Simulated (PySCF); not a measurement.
## Electronic structure of CH₁₃ClO₂Si₆ in real space

```yaml
atoms:
  - { symbol: C, position_ang: [-0.3362, 2.7275, -0.1670] }
  - { symbol: O, position_ang: [-0.6744, 2.1417, 1.0473] }
  - { symbol: Si, position_ang: [-0.5523, 0.5783, 1.5062] }
  - { symbol: Si, position_ang: [-1.5990, -0.9895, 0.0209] }
  - { symbol: Si, position_ang: [-3.4616, -2.2062, 0.6726] }
  - { symbol: Si, position_ang: [0.5117, -2.1059, -0.1801] }
  - { symbol: Cl, position_ang: [1.2614, -2.1942, -2.0904] }
  - { symbol: Si, position_ang: [1.5399, -0.4809, 1.1974] }
  - { symbol: O, position_ang: [2.4888, 0.4867, 0.2731] }
  - { symbol: Si, position_ang: [3.1926, 1.0791, -1.0547] }
  - { symbol: H, position_ang: [-0.8130, 2.2039, -1.0004] }
  - { symbol: H, position_ang: [0.7460, 2.7113, -0.3188] }
  - { symbol: H, position_ang: [-0.6797, 3.7631, -0.1524] }
  - { symbol: H, position_ang: [-1.0952, 0.8218, 2.8447] }
  - { symbol: H, position_ang: [-1.9862, -0.3647, -1.2738] }
  - { symbol: H, position_ang: [-3.2281, -2.7793, 2.0030] }
  - { symbol: H, position_ang: [-3.7849, -3.3348, -0.2054] }
  - { symbol: H, position_ang: [-4.6970, -1.4239, 0.7772] }
  - { symbol: H, position_ang: [0.5636, -3.5176, 0.2333] }
  - { symbol: H, position_ang: [2.4877, -0.8343, 2.2655] }
  - { symbol: H, position_ang: [3.6501, 2.4101, -0.6595] }
  - { symbol: H, position_ang: [4.2897, 0.1877, -1.4153] }
  - { symbol: H, position_ang: [2.1713, 1.1470, -2.1010] }
```

Geometry: GFN2-xTB.

All numbers below come from PBE0/pcSseg-1, SCF density, gas phase, non-relativistic (PySCF 2.14.0).

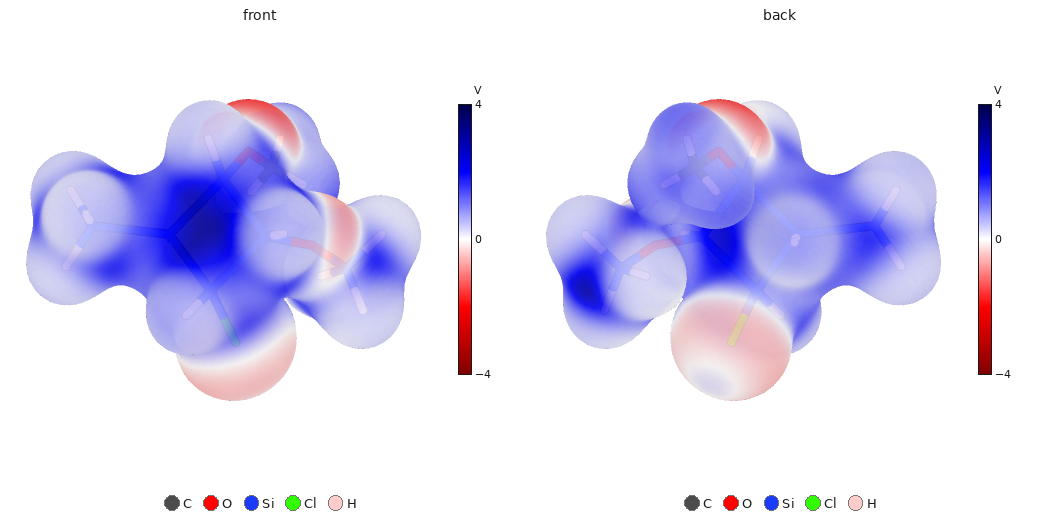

Figure 1. The molecular electrostatic potential painted on the density surface at 0.004 e/bohr³, seen from the front and from behind; red is negative and blue positive.

**Which sites attract a positive test charge, and which a negative one?**

A positive charge is drawn to the negative regions and a negative charge to the positive ones. The most negative region (about −1.4 V, or −32 kcal/mol for a unit charge) lies over O2, the most positive (about +2.9 V, or +67 kcal/mol for a unit charge) over Si3, Si6 and Si8. O2 is a likely acceptor of a hydrogen bond.

**What dipole moment does the calculation give?**

Its dipole moment is 0.67 D.

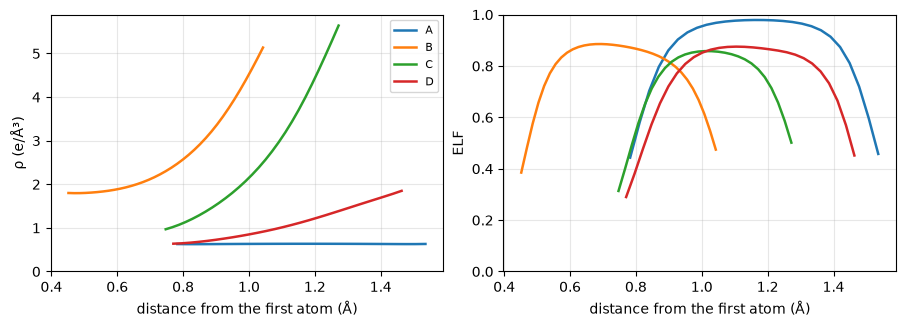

Figure 2. Electron density and electron localisation function along straight lines between neighbouring atoms. The curves leave out the atomic cores.

**Which curve belongs to which contact (C–O, Si–Cl, Si–O and Si–Si)? The first atom named is at distance zero.**

Curve A: Si–Si (2.32 Å): ρ is about 0.64 e/Å³ halfway; the ELF peaks at about 1 between the atoms (localised, covalent bonding). Curve B: C–O (1.39 Å): the density is about 2.1 e/Å³ at the midpoint, with its minimum of 1.8 e/Å³ about 0.5 Å from C; the ELF peaks at about 0.90 between the atoms (a polar covalent bond). Curve C: Si–O (1.62 Å): ρ is about 1.1 e/Å³ halfway; the ELF peaks at about 0.85 between the atoms (a polar covalent bond). Curve D: Si–Cl (2.05 Å): the density is about 0.89 e/Å³ at the midpoint; the ELF peaks at about 0.90 between the atoms; a polar covalent bond.

Timing: the PBE0/pcSseg-1 NMR shielding run behind this (23 atoms in its input) took 2 min (wall time) on one thread of Arm Neoverse V1, with a peak memory of 1.6 GiB. The host was shared with other jobs.
